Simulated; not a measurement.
# Layer-resolved density of states of Ca/Mg(0001)

The density of states of Ca/Mg(0001), projected onto the atoms of each layer (PBE, 6 × 6 k-points in the plane). Symbols along the top name the layers, the dashed line is the Fermi level. The brightest or darkest 1 % of values share one colour.

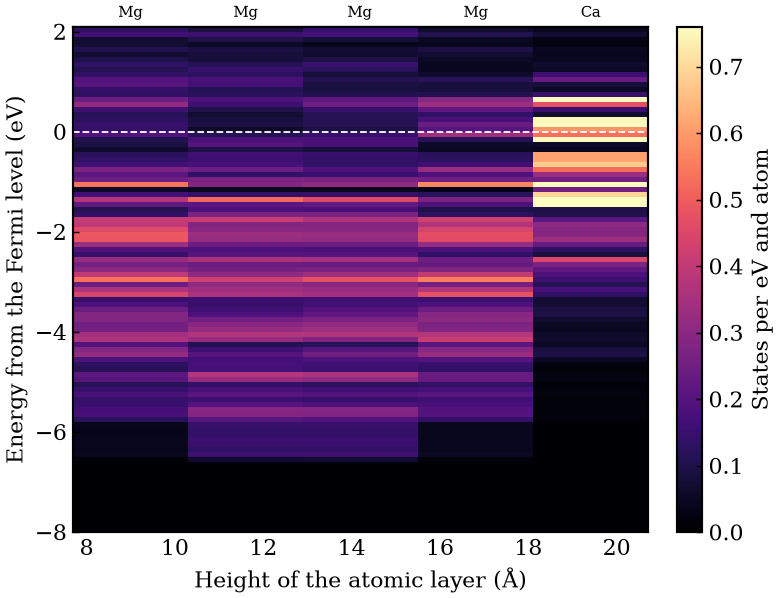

Within 1 eV of the Fermi level the Ca layer at 19.4 Å (one atom a cell, where full layers have four) has the most states, 0.50 per eV and atom, and the Mg layers at 11.6 and 14.2 Å the fewest, 0.14. There is one Ca atom to 35.7 Å² of surface. Ca sits on the upper face alone, in fcc hollows; whether it would rather sit elsewhere isn't told here. The lower face is bare. Only some of the empty bands were computed, so the map stops below the last of them and may lack states near its top.

Run time: 1.8 min on 2 threads of Arm Neoverse V2, shared host (relaxation of atoms and DOS, PBE, CaMg16, 17 atoms, k-mesh 6×6×1, cutoff 420 eV).
